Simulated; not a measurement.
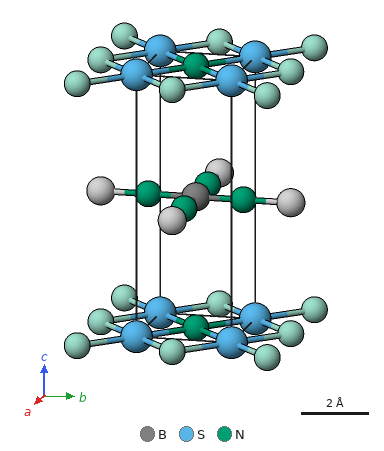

The crystal in a ball-and-stick representation, seen slightly off an axis. The wireframe shows the conventional unit cell. Neighbours across the faces are drawn wherever a bond reaches them, in fainter colours. Cell: a = 2.95 Å, b = 2.95 Å, c = 8.15 Å, α = 90.00°, β = 90.00°, γ = 90.00°.

The model was built from a structure type filled with these elements by a generator (whether the compound takes this form wasn't checked). Earlier steps of the study, as a rule a relaxation of our own, may have changed the cell and positions, so they can lie some per cent off the listed ones. It was run through an electronic-structure code as a DFT input.

What is this?

Answer. The stoichiometry is BSN3. The structure has P4/mmm (No. 123) symmetry and a primitive tetragonal lattice. Atoms per cell: 5 (1 B, 1 S, 3 N). The neighbours of B are four N in a square planar arrangement at about 1.5 Å. S bonds to four N in a square planar arrangement at about 2.1 Å. N takes two kinds of site: 2e with two B in a linear arrangement at about 1.5 Å; 1c with four S in a square planar arrangement at about 2.1 Å. The bonds build BN2 and SN layers parallel to (001).

Computational set-up: DFT PBE, scalar-relativistic, plane waves, PAW, a plane-wave cutoff of 420 eV, a 12×12×6 mesh of k-points, Gaussian smearing of 0.1 eV, no spin polarisation.

What is the band gap, if any?

Answer. A metal: bands cross the Fermi level.

What net charge does each kind of atom have (Bader)?

Answer. B +2.25 e; S +0.62 e; N -1.12 to -0.64 e.

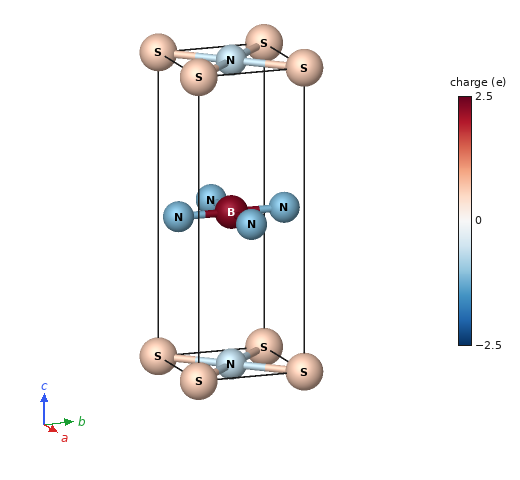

The atoms coloured by those charges. The run's cell of 5 atoms is drawn.

Do the forces and the stress vanish for this geometry?

Answer. Yes. All forces vanish to within 0.01 eV/Å. The pressure is 0.0 GPa, close to zero.

Run time: the PBE single point behind this (5 atoms in its input) took 84 s of wall time on one thread of Intel Xeon at 2.7 GHz, with a peak memory of 0.48 GiB. The command was `dft run input.yaml --threads 1 --pin off --max-ram 2560MiB --backend cpu --events-out ev --progress --plain --runs-dir out`. The host was shared, so the time is rough. The program was a development build.
